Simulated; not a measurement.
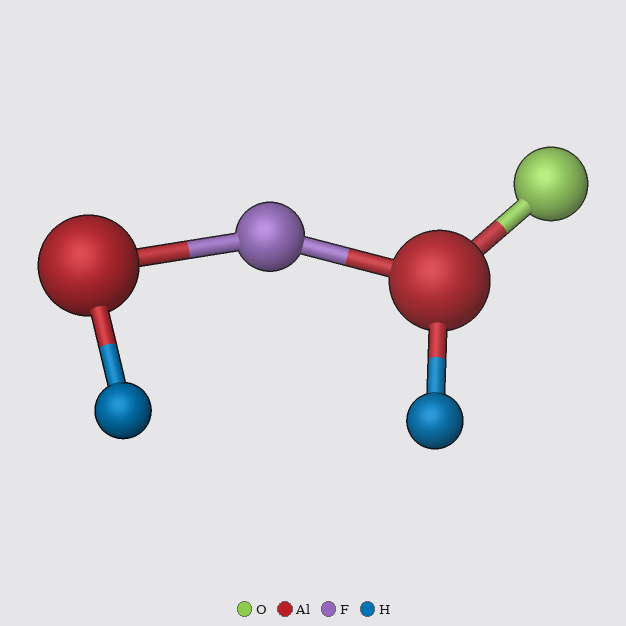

Starting geometry of the run.

Input file:

```yaml
crystal:
  periodic: [false, false, false]
  atoms:
    - {symbol: O, position_ang: [0.832086, -1.378555, -2.496279]}
    - {symbol: Al, position_ang: [0.672186, -0.398213, -1.168714]}
    - {symbol: Al, position_ang: [-1.685848, -0.155124, 1.676549]}
    - {symbol: F, position_ang: [-0.669142, -0.629927, 0.059639]}
    - {symbol: H, position_ang: [1.444659, 0.867483, -0.550281]}
    - {symbol: H, position_ang: [-0.660420, 1.176119, 1.973966]}
basis:
  gaussian: {orbitals: def2-TZVPD}
total_charge: -1
hamiltonian: {xc: pbe0, dispersion: d4}
relax: {f_tol: 0.005, max_steps: 200}
```

Command:

```sh
dft run in.yaml --threads 2 --pin off --events-out ev --progress --plain --max-ram 4352MiB
```

What the program printed (its end):

```
mean field -17987.90550248 eV, -661.0433345759 hartree, gradient 8.8e-5 eV, S^2 0.000000; 1 other end points of the search recorded, 0 dependent functions left out
the calculation of the forces begins
reference -17987.90554465 eV, -661.0433361257 hartree; 23, 23 occupied and 161, 161 virtual orbitals, 1071 factors
Total energy: -17988.03653733 eV, -661.0481500177 hartree
Atom 0 at    -1.004330    -0.476257    -0.574089 Å, force    -0.000283    -0.000115    -0.000076 eV/Å
Atom 1 at     0.493628     0.165722     0.116953 Å, force    -0.000024    -0.000139     0.000153 eV/Å
Atom 2 at    -2.397537    -1.154984    -1.142774 Å, force     0.000441     0.000128     0.000153 eV/Å
Atom 3 at     0.963472    -0.860700     1.403596 Å, force    -0.000154     0.000025    -0.000124 eV/Å
Atom 4 at     1.664082     0.147368    -1.022720 Å, force     0.000047    -0.000052    -0.000189 eV/Å
Atom 5 at     0.214206     1.660633     0.713914 Å, force    -0.000028     0.000152     0.000083 eV/Å
Dipole moment:    -0.630307    -0.351309    -0.219604 e Å
```

The PBE0-D4/def2-TZVPD run behind this (6 atoms in its input) took 3.9 min (wall time) on 2 threads of Arm Neoverse V2. The host was shared with other jobs. The program was a development build.
